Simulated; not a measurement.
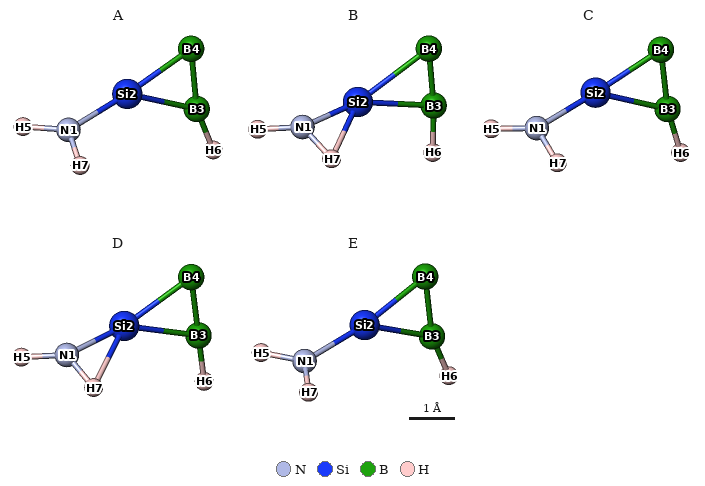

5 geometries from one relaxation of B$_{2}$SiNH$_{3}$, in shuffled order. Style: ball-and-stick. Shown at a tilt.

Level of theory: RKS PBE-D4/def2-SVP. Settings: force threshold 0.03 eV/Å; at most 250 steps.

### Order the frames from highest to lowest energy.

B, D, C, A, E. They are steps 0, 1, 2, 3, 7, at +47.3 kcal/mol, +18.2 kcal/mol, +4.93 kcal/mol, +0.87 kcal/mol relative to the last. The energy falls by 47.3 kcal/mol in 6 accepted moves (7 points after the start). The largest force component goes from 9.4 to 0.023 eV/Å. The line search rejected the trial step at point 5 of the run, counted from 0. The atom that moves furthest after the best rigid fit is H7 (0.71 Å). Largest moves by element: H 0.71 Å, Si 0.23 Å, N 0.16 Å, B 0.16 Å. Among the contacts that change: Si2–H7 1.783 → 2.430 Å, Si2–B4 2.005 → 1.813 Å, N1–Si2 1.557 → 1.714 Å, B3–B4 1.481 → 1.570 Å. Among the angles between lasting bonds that change: Si2–N1–H7 84.9° → 123.3°, Si2–B3–H6 105.8° → 136.7°, Si2–N1–H5 141.4° → 123.3°.

Cost: the run behind this (7 atoms in its input) took 10 s of wall time on 2 threads of Arm Neoverse V1. Launch command: `dft run in.yaml --threads 2 --pin off --events-out ev --progress --plain --max-ram 4352MiB`. The host was shared, and the program was a development build.
